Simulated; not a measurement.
Run report: SiNH₆OF, geometry relaxation (part 1 of 2)

- system: SiNH₆OF
- method: RKS PBE/def2-SVP

The input holds or restrains some coordinates. It belongs to a series of runs on one base structure; here: pulled along the bonds that form and break, towards end A. Figures and captions count atoms from 1; the log counts them from 0 in places.

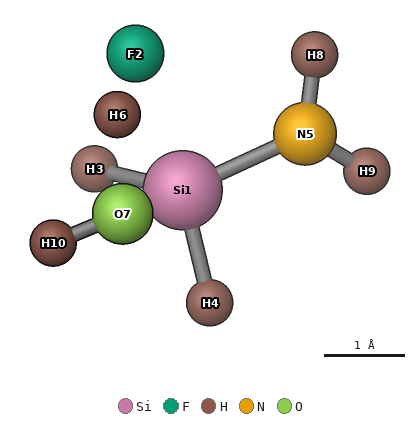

Figure 1. The structure as given in the input (ball-and-stick view, seen at a tilt; atoms are numbered from 1 in the order of the input). Bond lengths as drawn: H–N 1.00 Å, H–O 0.95 Å, H–Si 1.46 to 1.47 Å and N–Si 1.70 Å.

### Input file
```yaml
crystal:
  periodic: [false, false, false]
  atoms:
    - { symbol: Si, position_ang: [-0.592, -0.0294, -0.0241] }
    - { symbol: F, position_ang: [1.0062, -1.1208, -0.5418] }
    - { symbol: H, position_ang: [-1.28, -1.0113, -0.851] }
    - { symbol: H, position_ang: [-1.4665, 1.1387, 0.1252] }
    - { symbol: "N", position_ang: [-0.0114, -0.2156, 1.5657] }
    - { symbol: H, position_ang: [1.2567, -0.0743, -1.0796] }
    - { symbol: O, position_ang: [0.6867, 1.0503, -1.2363] }
    - { symbol: H, position_ang: [0.5967, -0.9738, 1.8207] }
    - { symbol: H, position_ang: [-0.5373, 0.1341, 2.3458] }
    - { symbol: H, position_ang: [0.3408, 1.102, -2.1245] }
basis:
  gaussian: { orbitals: def2-SVP }
hamiltonian:
  xc: pbe
relax:
  f_tol: 0.15
  max_steps: 25
  restrain:
    - { distance: [0, 6], at: 3.07, k: 30.0 }
    - { distance: [5, 1], at: 2.18, k: 30.0 }
    - { distance: [0, 1], at: 1.68, k: 30.0 }
    - { distance: [5, 6], at: 0.97, k: 30.0 }
```

Launch command:
```bash
dft run input.yaml --threads 2 --pin off --max-ram 3072MiB --backend cpu --events-out ev --progress --plain --runs-dir out
```

### Log
```
The last accepted step is kept in [file] (removed where the run ends without a failure and the disk answers)
Engine: dft, x86_64-unknown-linux-gnu
Functional definition: PBE
  parameter kappa = 0.804
  parameter beta = 0.06672455060314922
  exchange = pbe_x(kappa = kappa, mu = beta*pi^2/3)
  correlation = pbe_c(beta = beta)
1007 factors; their error is unknown
mean field evaluation 1: about -14200.6773 eV, gradient 7.8e1 eV
mean field evaluation 2: about -14161.3294 eV, gradient 1.5e2 eV
mean field evaluation 4: about -14211.7071 eV, gradient 1.5e1 eV
mean field evaluation 8: about -14212.0809 eV, gradient 3.0e-1 eV
mean field evaluation 16: about -14212.0242 eV, gradient 2.5e-4 eV
mean field -14212.02417003 eV, -522.2822549927 hartree, gradient 4.6e-5 eV, S^2 0.000000; 0 other end points of the search recorded, 0 dependent functions left out
the calculation of the forces begins
reference -14212.02420311 eV, -522.2822562081 hartree; 22, 22 occupied and 68, 68 virtual orbitals, 1007 factors
relax step   1: F+E_penalty+E_count = -14212.02417003 eV  Δ(F+E_penalty+E_count) = +0.000e0 eV  max|allowed force component| = 2.045e0 eV/Å  E_restraint = 32.34802915 eV  max|allowed force component, restraints' pulls added| = 3.416e1 eV/Å  Δτ_max = 0.0000 Å  (26 SCF iters, accepted)
  distance Si 0 - O 6 = 2.0665 Å
  distance H 5 - F 1 = 1.2030 Å
  distance Si 0 - F 1 = 2.0033 Å
  distance H 5 - O 6 = 1.2705 Å
these checks for a lower state are left out or cut short: starts, cluster_reference, orbital_swaps, neighbouring_geometries, increment
1007 factors; their error is unknown
mean field -14211.73610947 eV, -522.2716689621 hartree, gradient 2.2e-5 eV, S^2 0.000000; 0 other end points of the search recorded, 0 dependent functions left out
[... from here on the field's lines of each further geometry are left out, up to the last ...]
relax step   2: F+E_penalty+E_count = -14211.73610947 eV  Δ(F+E_penalty+E_count) = +2.881e-1 eV  max|allowed force component| = 2.531e0 eV/Å  E_restraint = 15.02680294 eV  max|allowed force component, restraints' pulls added| = 2.349e1 eV/Å  Δτ_max = 0.1949 Å  (34 SCF iters, accepted)
relax step   3: F+E_penalty+E_count = -14211.64173747 eV  Δ(F+E_penalty+E_count) = +9.437e-2 eV  max|allowed force component| = 1.915e0 eV/Å  E_restraint = 4.69245549 eV  max|allowed force component, restraints' pulls added| = 9.395e0 eV/Å  Δτ_max = 0.1947 Å  (33 SCF iters, accepted)
relax step   4: F+E_penalty+E_count = -14211.62971000 eV  Δ(F+E_penalty+E_count) = +1.203e-2 eV  max|allowed force component| = 1.819e0 eV/Å  E_restraint = 0.29395719 eV  max|allowed force component, restraints' pulls added| = 3.522e0 eV/Å  Δτ_max = 0.1930 Å  (33 SCF iters, accepted)
relax step   5: F+E_penalty+E_count = -14212.18212005 eV  Δ(F+E_penalty+E_count) = -5.524e-1 eV  max|allowed force component| = 1.012e0 eV/Å  E_restraint = 0.00633205 eV  max|allowed force component, restraints' pulls added| = 9.855e-1 eV/Å  Δτ_max = 0.1948 Å  (28 SCF iters, accepted)
relax step   6: F+E_penalty+E_count = -14212.53556902 eV  Δ(F+E_penalty+E_count) = -3.534e-1 eV  max|allowed force component| = 6.379e-1 eV/Å  E_restraint = 0.00335753 eV  max|allowed force component, restraints' pulls added| = 6.835e-1 eV/Å  Δτ_max = 0.1943 Å  (28 SCF iters, accepted)
relax step   7: F+E_penalty+E_count = -14212.76283905 eV  Δ(F+E_penalty+E_count) = -2.273e-1 eV  max|allowed force component| = 4.386e-1 eV/Å  E_restraint = 0.00259575 eV  max|allowed force component, restraints' pulls added| = 4.974e-1 eV/Å  Δτ_max = 0.1953 Å  (26 SCF iters, accepted)
relax step   8: F+E_penalty+E_count = -14212.88096506 eV  Δ(F+E_penalty+E_count) = -1.181e-1 eV  max|allowed force component| = 2.959e-1 eV/Å  E_restraint = 0.00382841 eV  max|allowed force component, restraints' pulls added| = 2.365e-1 eV/Å  Δτ_max = 0.2000 Å  (27 SCF iters, accepted)
relax step   9: F+E_penalty+E_count = -14212.94272967 eV  Δ(F+E_penalty+E_count) = -6.176e-2 eV  max|allowed force component| = 3.303e-1 eV/Å  E_restraint = 0.00404974 eV  max|allowed force component, restraints' pulls added| = 2.262e-1 eV/Å  Δτ_max = 0.2000 Å  (32 SCF iters, accepted)
relax step  10: F+E_penalty+E_count = -14212.97845569 eV  Δ(F+E_penalty+E_count) = -3.573e-2 eV  max|allowed force component| = 4.868e-1 eV/Å  E_restraint = 0.00628429 eV  max|allowed force component, restraints' pulls added| = 3.830e-1 eV/Å  Δτ_max = 0.1819 Å  (26 SCF iters, accepted)
relax step  11: F+E_penalty+E_count = -14213.02565444 eV  Δ(F+E_penalty+E_count) = -4.720e-2 eV  max|allowed force component| = 4.408e-1 eV/Å  E_restraint = 0.00517189 eV  max|allowed force component, restraints' pulls added| = 4.309e-1 eV/Å  Δτ_max = 0.1928 Å  (25 SCF iters, accepted)
relax step  12: F+E_penalty+E_count = -14213.07744329 eV  Δ(F+E_penalty+E_count) = -5.179e-2 eV  max|allowed force component| = 7.400e-1 eV/Å  E_restraint = 0.00628251 eV  max|allowed force component, restraints' pulls added| = 7.400e-1 eV/Å  Δτ_max = 0.1929 Å  (26 SCF iters, accepted)
relax step  13: F+E_penalty+E_count = -14213.13156223 eV  Δ(F+E_penalty+E_count) = -5.412e-2 eV  max|allowed force component| = 7.034e-1 eV/Å  E_restraint = 0.00528288 eV  max|allowed force component, restraints' pulls added| = 9.662e-1 eV/Å  Δτ_max = 0.1943 Å  (26 SCF iters, accepted)
relax step  14: F+E_penalty+E_count = -14213.17397236 eV  Δ(F+E_penalty+E_count) = -4.241e-2 eV  max|allowed force component| = 1.032e0 eV/Å  E_restraint = 0.01040032 eV  max|allowed force component, restraints' pulls added| = 1.397e0 eV/Å  Δτ_max = 0.1967 Å  (33 SCF iters, accepted)
relax step  15: F+E_penalty+E_count = -14213.24461441 eV  Δ(F+E_penalty+E_count) = -7.064e-2 eV  max|allowed force component| = 2.917e-1 eV/Å  E_restraint = 0.00197318 eV  max|allowed force component, restraints' pulls added| = 3.680e-1 eV/Å  Δτ_max = 0.1997 Å  (25 SCF iters, accepted)
relax step  16: F+E_penalty+E_count = -14213.27381433 eV  Δ(F+E_penalty+E_count) = -2.920e-2 eV  max|allowed force component| = 3.063e-1 eV/Å  E_restraint = 0.00352982 eV  max|allowed force component, restraints' pulls added| = 5.539e-1 eV/Å  Δτ_max = 0.1927 Å  (26 SCF iters, accepted)
relax step  17: F+E_penalty+E_count = -14213.28818299 eV  Δ(F+E_penalty+E_count) = -1.437e-2 eV  max|allowed force component| = 3.553e-1 eV/Å  E_restraint = 0.00112282 eV  max|allowed force component, restraints' pulls added| = 3.108e-1 eV/Å  Δτ_max = 0.1996 Å  (27 SCF iters, accepted)
relax step  18: F+E_penalty+E_count = -14213.28522386 eV  Δ(F+E_penalty+E_count) = +2.959e-3 eV  max|allowed force component| = 2.510e-1 eV/Å  E_restraint = 0.00115379 eV  max|allowed force component, restraints' pulls added| = 1.723e-1 eV/Å  Δτ_max = 0.1904 Å  (27 SCF iters, rejected (line search))
relax step  19: F+E_penalty+E_count = -14213.29668385 eV  Δ(F+E_penalty+E_count) = -8.501e-3 eV  max|allowed force component| = 1.824e-1 eV/Å  E_restraint = 0.00186828 eV  max|allowed force component, restraints' pulls added| = 2.578e-1 eV/Å  Δτ_max = 0.0931 Å  (27 SCF iters, accepted)
the calculation of the forces begins
reference -14213.29768394 eV, -522.3290557656 hartree; 22, 22 occupied and 68, 68 virtual orbitals, 1007 factors
relax step  20: F+E_penalty+E_count = -14213.29764998 eV  Δ(F+E_penalty+E_count) = -9.661e-4 eV  max|allowed force component| = 1.917e-1 eV/Å  E_restraint = 0.00117138 eV  max|allowed force component, restraints' pulls added| = 2.698e-2 eV/Å  Δτ_max = 0.0186 Å  (27 SCF iters, accepted)
  distance Si 0 - O 6 = 3.0715 Å
  distance H 5 - F 1 = 2.1775 Å
  distance Si 0 - F 1 = 1.6735 Å
  distance H 5 - O 6 = 0.9752 Å
1007 factors; their error is unknown
mean field evaluation 160: about -14163.1110 eV, gradient 1.5e2 eV
```

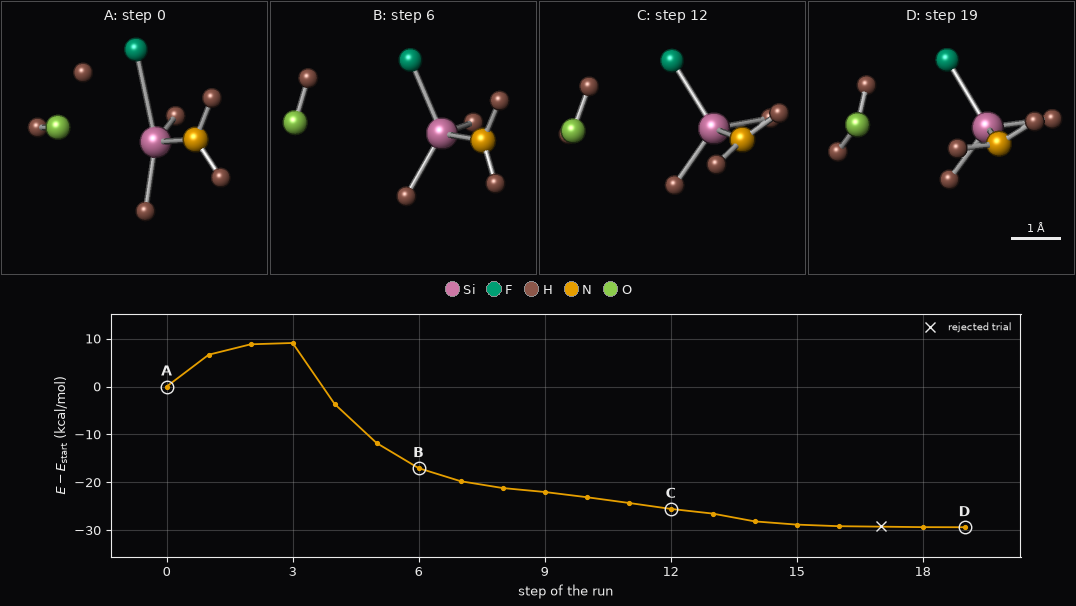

Figure 2. Frames of the restrained relaxation (ball-and-stick view, seen at a tilt) above the curves, on which the letters mark them (the first geometry is step 0 here and step 1 in the log).

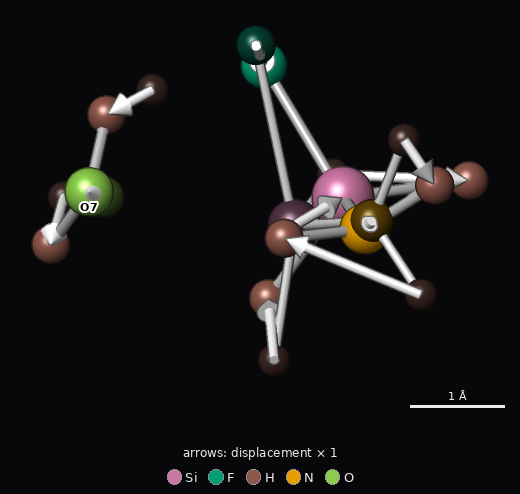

Figure 3. Start (faint) and end (solid) with the displacements as white arrows, at true length (ball-and-stick view, seen at a tilt). The two geometries are laid on each other by the best rigid fit. Over 19 geometry steps the energy falls by 29.4 kcal/mol. Largest force component: 2 eV/Å at the start, 0.19 eV/Å at the end. The line search rejected the trial step at point 17 (counted from 0) and went back. H9 moves most after the best rigid fit: 1.58 Å. Largest moves by element: H 1.58 Å, F 1.08 Å, O 0.90 Å, Si 0.70 Å, N 0.21 Å. Among the contacts that change: Si1–F2 2.003 → 1.673 Å, H6–O7 1.271 → 0.975 Å, Si1–H3 1.456 → 1.498 Å, Si1–H4 1.467 → 1.497 Å. New bonds form: H6–O7 (1.27 → 0.98 Å). Among the angles that change: F2–Si1–H4 159.4° → 104.7°, F2–Si1–N5 84.8° → 115.0°, F2–Si1–H3 82.1° → 105.7°. (Atoms are counted from 1 in the order of the input.)

```
mean field -14213.29764998 eV, -522.3290545178 hartree, gradient 2.0e-5 eV, S^2 0.000000; 1 other end points of the search recorded, 0 dependent functions left out
the calculation of the forces begins
reference -14213.29768394 eV, -522.3290557656 hartree; 22, 22 occupied and 68, 68 virtual orbitals, 1007 factors
Total energy: -14213.29768394 eV, -522.3290557656 hartree
Atom 0 at    -0.860180    -0.698197    -0.043559 Å, force     0.087910    -0.117158    -0.121737 eV/Å
Atom 1 at     0.227545    -1.286348    -1.171152 Å, force    -0.085947     0.136760     0.130181 eV/Å
Atom 2 at    -1.752904    -1.852091     0.298568 Å, force    -0.000719    -0.000792    -0.002938 eV/Å
Atom 3 at    -1.594727     0.393969    -0.757593 Å, force    -0.001822    -0.001803     0.007212 eV/Å
Atom 4 at    -0.155163    -0.127082     1.412985 Å, force     0.010976     0.026981    -0.019698 eV/Å
Atom 5 at     1.455647     0.511696    -1.156423 Å, force    -0.025090    -0.191673    -0.064274 eV/Å
Atom 6 at     1.316547     1.365188    -0.705634 Å, force     0.007665     0.160801     0.066950 eV/Å
Atom 7 at     0.121475    -0.783744     2.145394 Å, force    -0.000810    -0.010001     0.004290 eV/Å
Atom 8 at     0.517649     0.640118     1.298023 Å, force     0.000226     0.002030     0.002635 eV/Å
Atom 9 at     0.724011     1.836388    -1.320508 Å, force     0.007610    -0.005143    -0.002619 eV/Å
Dipole moment:     0.018008     0.083045     0.009567 e Å
```

### Trajectory as extended XYZ (Å, eV, eV/Å), 20 frames, from step=1 to step=20
```
10
Properties=species:S:1:pos:R:3:forces:R:3 step=1 energy=-14212.02417
Si   -0.5920   -0.0294   -0.0241    1.8034   0.7455  -0.9519
F     1.0062   -1.1208   -0.5418    0.4243   0.3653  -0.1884
H    -1.2800   -1.0113   -0.8510   -0.6087  -0.4879  -0.4102
H    -1.4665    1.1387    0.1252   -0.6389   0.5353   0.1551
N    -0.0114   -0.2156    1.5657   -0.1300   0.0438  -0.2183
H     1.2567   -0.0743   -1.0796   -0.8774   0.6840  -0.0259
O     0.6867    1.0503   -1.2363    0.3628  -1.7945   2.0447
H     0.5967   -0.9738    1.8207    0.4942  -0.5766   0.1008
H    -0.5373    0.1341    2.3458   -0.3834   0.4605   0.5979
H     0.3408    1.1020   -2.1245   -0.4462   0.0247  -1.1036
10
Properties=species:S:1:pos:R:3:forces:R:3 step=2 energy=-14211.73611
Si   -0.6426   -0.1473    0.0457    2.2733   0.8789  -1.3274
F     0.9036   -1.1973   -0.4513   -0.5356   1.1365  -0.1738
H    -1.2974   -1.0341   -0.8596   -1.1636  -0.8999  -0.7286
H    -1.4670    1.1288    0.1281    0.0118  -0.1767  -0.0284
N    -0.0080   -0.2243    1.5870   -0.3046   0.0456   0.8636
H     1.2683    0.0895   -1.1540   -1.1320   1.9795  -0.5912
O     0.8410    1.1217   -1.3316    0.6944  -2.5311   1.7713
H     0.6040   -0.9819    1.8305    0.5304  -0.6075   0.2144
H    -0.5396    0.1384    2.3583   -0.2514   0.4392   0.7496
H     0.3374    1.1063   -2.1529   -0.1228  -0.2643  -0.7496
10
Properties=species:S:1:pos:R:3:forces:R:3 step=3 energy=-14211.64174
Si   -0.6795   -0.2624    0.1084    1.9146   1.3339  -1.8783
F     0.7925   -1.2672   -0.3620   -0.7188   1.1897  -0.3091
H    -1.3179   -1.0512   -0.8718   -1.5842  -1.1689  -0.9417
H    -1.4590    1.1171    0.1256    0.4289  -0.8493  -0.0786
N    -0.0087   -0.2287    1.6084   -0.1554  -0.0228   1.7893
H     1.3043    0.2571   -1.2464   -0.1136   0.0967  -0.2594
O     0.9649    1.1783   -1.4102   -0.4422  -0.3904   0.2959
H     0.6106   -0.9878    1.8364    0.4779  -0.5178   0.3877
H    -0.5428    0.1448    2.3710   -0.1787   0.4681   0.9329
H     0.3355    1.0998   -2.1593    0.3716  -0.1392   0.0614
```

Cost: the PBE/def2-SVP relaxation behind this (10 atoms in its input) needed 32 s of wall time on 2 threads of Intel Xeon Platinum 8259CL (Skylake/Cascade Lake), with a peak memory of 0.16 GiB. The host was shared with other jobs. The program was a development build.
